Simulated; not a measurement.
A series of calculations on CH2Cl2O2

**1. Relaxation**

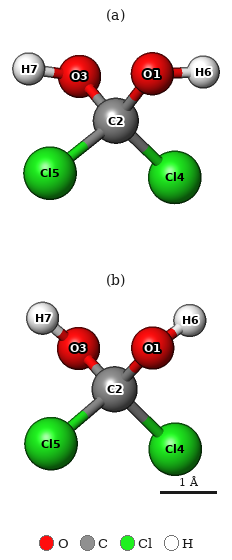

The structure of CH$_{2}$Cl$_{2}$O$_{2}$ before (top) and after (bottom) a relaxation, at one scale.

The picture is a ball-and-stick view, seen face on.

The run was meant to prepare an end point of a later path (torsion) calculation, from a guessed geometry; whether the relaxed structure still is that end point isn't judged here.

Level of theory: RKS PBE0-D4/def2-SVP. Settings: no spin polarisation; force threshold 0.015 eV/Å; at most 40 steps.

> Describe what moved and what it gained.

The largest move after the best rigid fit is that of H6, 0.39 Å. By element the largest moves are H 0.39 Å, O 0.18 Å, Cl 0.14 Å, C 0.07 Å. Among the contacts that change: C2–Cl4 1.701 → 1.793 Å, O3–H7 1.031 → 0.968 Å, O1–H6 1.001 → 0.968 Å, C2–Cl5 1.763 → 1.793 Å. Among the angles between lasting bonds that change: O1–C2–O3 106.5° → 113.9°, C2–O3–H7 102.1° → 107.3°, O1–C2–Cl5 110.0° → 105.6°. Among other motions, groups turn about O1–C2 by about 35°, C2–O3 by about 30°. Over 8 geometry steps the energy falls by 41.6 kJ/mol. The largest force component goes from 3 to 0.0096 eV/Å. Cost: 32 s on 1 thread of Arm Neoverse V2 (shared host), peak memory 0.18 GiB.

**2. Relaxation**

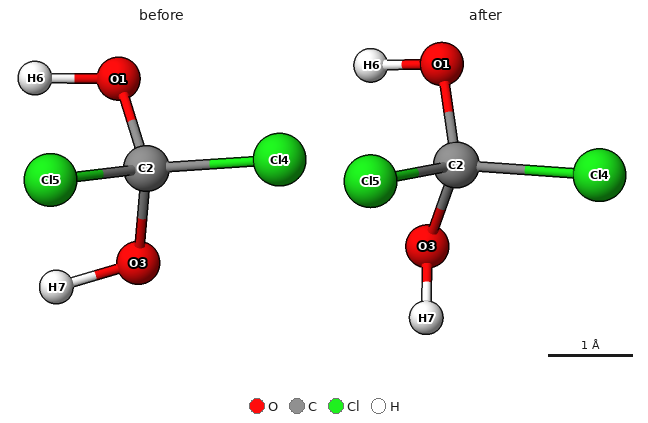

The structure of CH2Cl2O2 before (left) and after (right) a relaxation, at one scale.

The picture is a ball-and-stick view, seen at a tilt.

The run was meant to prepare an end point of a later path (torsion) calculation, from a guessed geometry; whether the relaxed structure still is that end point isn't judged here.

All numbers below come from RKS PBE0-D4/def2-SVP. Settings: no spin polarisation; force threshold 0.015 eV/Å; at most 40 steps.

### Summarise the run.

The energy falls by 13.3 kcal/mol in 13 accepted moves (14 points after the start). Largest force component: 2.6 eV/Å at the start, 0.002 eV/Å at the end. The line search rejected the trial step at point 11 of the run, counted from 0. The largest move after the best rigid fit is that of H7, 0.69 Å. Largest moves by element: H 0.69 Å, O 0.47 Å, Cl 0.22 Å, C 0.18 Å. Among the contacts that change: C2–Cl4 1.701 → 1.789 Å, C2–Cl5 1.763 → 1.844 Å, O3–H7 1.031 → 0.966 Å, O1–C2 1.376 → 1.340 Å. Bond angles that change, for instance: C2–O3–H7 102.1° → 109.3°, C2–O1–H6 102.5° → 107.4°, O1–C2–Cl4 112.2° → 107.7°. Among other motions, groups turn about C2–O3 by about 80°, O1–C2 by about 40°. The run took 50 s on 1 thread of Arm Neoverse V2 (shared host), peak memory 0.18 GiB.

**3. Path**

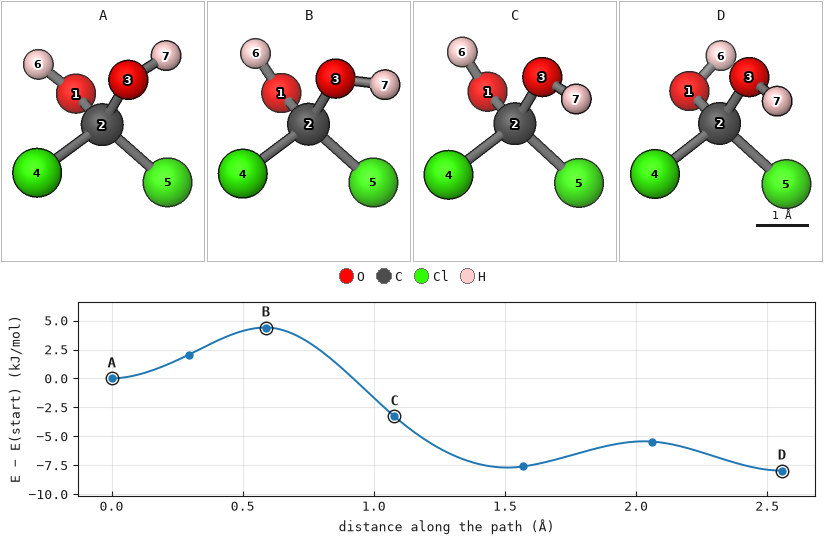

NEB run on CH$_{2}$Cl$_{2}$O$_{2}$. Images are numbered from 0 (start) to 6 (end). Frames A to D are images 0, 2, 3, 6. The picture is a ball-and-stick view, seen at a tilt.

Method: RKS PBE0-D4/def2-SVP. Run with 5 movable images; climbing image; force threshold 0.03 eV/Å; iteration limit 60; starting path through a guess of the saddle point.

Describe the mechanism and the energy profile.

The path has more than one stage, and so few images may leave a stage unresolved. No bond forms or breaks between the ends. Bond angles that change up to the highest image, for instance: O3–C2–Cl4 105.6° → 107.7°. Forward barrier 4.4 kJ/mol, backward barrier 12.4 kJ/mol, with image 2 at the top; the reaction energy is −8.0 kJ/mol. The profile has 2 maxima (images 2, 5) with a dip at image 4 (−7.6 kJ/mol), so the process runs in steps. The band converged in 14 iterations. The largest component of the band force went from 7.5 to 0.026 eV/Å. The climbing image converged on the top of the path. Its vibrational analysis gives one imaginary mode (325i cm⁻¹), as a transition state must have.

The run took 3.7 min on 1 thread of Arm Neoverse V2, on a shared host, peak memory 0.18 GiB.
